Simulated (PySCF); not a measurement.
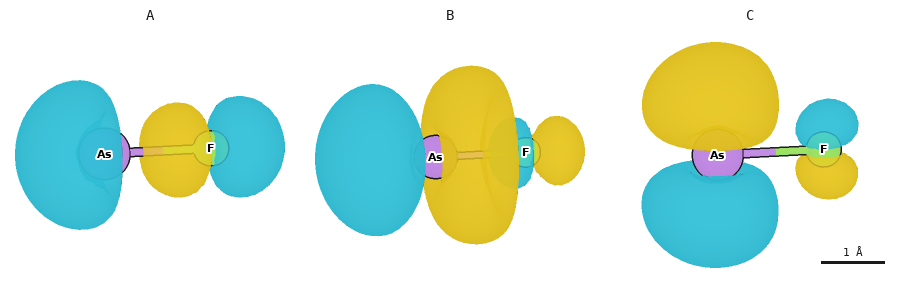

AsF (triplet). Three frontier α-spin orbitals, each drawn at the value that holds 80 % of its norm (yellow and cyan are the two phases), in no order; of a degenerate pair one member is drawn.

Computed with PBE0/def2-SVP, non-relativistic Hamiltonian with scalar-relativistic core potentials where named, at a bond length of 1.754 Å (PySCF).

> Name the orbitals and rank them from lowest to highest energy.

Orbital A: σ, occupied in this spin, −11.96 eV; shared between the atoms (As 45 %, F 55 %).
Orbital C: π, occupied in this spin, −6.69 eV; mainly on As (90 %).
Orbital B: σ, empty in this spin, −0.79 eV; mainly on As (90 %).
